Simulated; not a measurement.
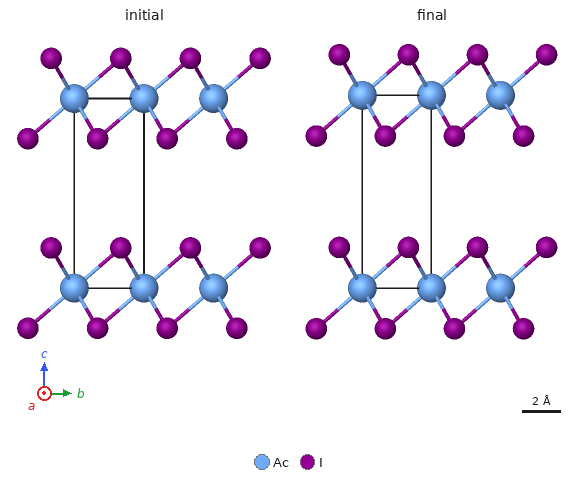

The structure of solid AcI2 (built on the CdI2 type) (coarse preliminary run) before (left) and after (right) a relaxation, at one scale.

The picture is a ball-and-stick view of the cell of the calculation, repeated 1 × 2 × 1 with one cell outlined, seen along the a axis.

Case: volume 55.443 Å^3/atom.

Method: DFT PBEsol, scalar-relativistic, plane waves, PAW.

The input:
```yaml
crystal:
  lattice:
    - [4.3351509266, 0.0, 0.0]
    - [-2.1675754633, 3.7543508317, 0.0]
    - [0.0, 0.0, 10.2194280844]
  atoms:
    - { symbol: Ac, position: [0.0, 0.0, 0.0] }
    - { symbol: I, position: [0.3333333333, 0.6666666667, 0.211861173] }
    - { symbol: I, position: [0.6666666667, 0.3333333333, 0.788138827] }
basis:
  ecutwfc: 600
  ecutrho_ratio: 5
kpoints:
  mp_grid: { grid: [4, 4, 4] }
hamiltonian:
  xc: pbesol
scf:
  occupations: { method: gaussian, width: 0.05 }
output:
  forces: true
  stress: true
  eigenvalues: true
relax:
  f_tol: 0.01
  max_steps: 40
  cell: { stress_tol: 0.1, fix: [volume] }
```

What changed between the two?

The largest moves relative to the cell, 0.010 Å, are those of I2 and I3. I3 goes along +c. Ac stays in place. The drawn cell changes at constant volume: a = b 4.335 → 4.300 Å (−0.8 %), c 10.219 → 10.389 Å (+1.7 %). The space group stays P-3m1 (No. 164). The energy falls by 1.9 meV per cell of the calculation in 2 accepted moves (3 points after the start). Largest force component: 0.012 eV/Å at the start, 0.004 eV/Å at the end. Pressure: −0.13 GPa at the start and −0.05 GPa at the end. At 1 point the geometry stayed and the basis and grid were re-selected for the new cell (energy shift of less than 0.05 meV per cell of the calculation at most each time).

Limits of the set-up: an odd number of electrons was run without spin polarisation, which fails if the electron would localise.

The PBEsol fixed-volume relaxation behind this (3 atoms in its input) took 14 s of wall time on 4 threads (processor not recorded). The program was a development build.
